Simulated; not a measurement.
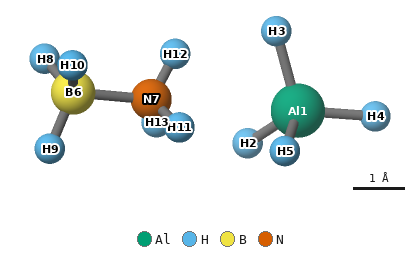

**Figure 1.** The structure (ball-and-stick view, seen at a tilt; atoms are numbered from 1 in the order of the input). Sticks mark near contacts.

## AlBNH10 (charge −1): single-point calculation

- system: AlBNH10, charge −1
- method: BHLYP/6-31G*, RKS, dispersion D3(BJ)-ATM

The geometry comes from this level: GFN2-xTB.

Log
```
Functional definition: BHLYP
  name "BHLYP"
  parameter a = 0.5
  exchange = (1 - a)*b88_x + a*exact_x
  correlation = lyp_c
763 factors; integrals over basis functions are off by at most 7.4e-4 eV
mean field evaluation 1: about -8923.6180 eV, gradient 1.8e1 eV
mean field evaluation 2: about -8924.6870 eV, gradient 6.0e0 eV
mean field evaluation 4: about -8924.7954 eV, gradient 5.5e-1 eV
mean field evaluation 8: about -8925.2251 eV, gradient 7.4e-2 eV
mean field evaluation 16: about -8925.2252 eV, gradient 5.3e-5 eV
mean field -8925.22522920 eV, -327.9959774381 hartree, gradient 5.3e-5 eV, S^2 0.000000; 0 other end points of the search recorded, 0 dependent functions left out
reference -8925.22544889 eV, -327.9959855115 hartree; 18, 18 occupied and 51, 51 virtual orbitals, 763 factors
Total energy: -8925.49395157 eV, -328.0058528032 hartree
```

This output came from the following input.

Input
```yaml
crystal:
  periodic: [false, false, false]
  atoms:
    - {symbol: Al, position_ang: [0.025190, -1.893080, -1.405510]}
    - {symbol: H, position_ang: [1.419960, -1.781610, -0.557350]}
    - {symbol: H, position_ang: [-1.213570, -1.971080, -0.338640]}
    - {symbol: H, position_ang: [0.036380, -3.176480, -2.352610]}
    - {symbol: H, position_ang: [-0.144290, -0.522220, -2.282240]}
    - {symbol: B, position_ang: [-0.031300, 1.822510, 1.358170]}
    - {symbol: N, position_ang: [-0.000330, 0.534770, 0.391370]}
    - {symbol: H, position_ang: [0.077370, 1.427670, 2.486740]}
    - {symbol: H, position_ang: [0.890830, 2.526750, 1.049810]}
    - {symbol: H, position_ang: [-1.081430, 2.376770, 1.186460]}
    - {symbol: H, position_ang: [-0.089940, 0.777510, -0.593210]}
    - {symbol: H, position_ang: [-0.752680, -0.123670, 0.585330]}
    - {symbol: H, position_ang: [0.863800, 0.002160, 0.471670]}
basis:
  gaussian:
    orbitals: "6-31G*"
total_charge: -1
hamiltonian:
  xc: {name: BHLYP}
  dispersion: d3bjatm
```

Launch command:
```bash
dft run job.yaml --threads 1 --pin off --max-ram 2610MiB --events-out events.jsonl --progress --plain --runs-dir runs
```

Summary

```json
{"quantity": "outcome", "value": "converged"}
{"quantity": "total energy", "value": "−328.005853 hartree"}
{"quantity": "SCF energy", "value": "−327.995986 hartree"}
{"quantity": "dispersion energy", "value": "−0.009867 hartree"}
{"quantity": "basis functions", "value": "69"}
{"quantity": "SCF solution under orbital rotations", "value": "stable"}
{"quantity": "hardware", "value": "1 thread of Intel Xeon @ 2.50GHz (Skylake/Cascade Lake), 189 GiB of memory available, shared host"}
{"quantity": "wall time", "value": "4.2 s"}
{"quantity": "peak memory", "value": "0.13 GiB"}
```
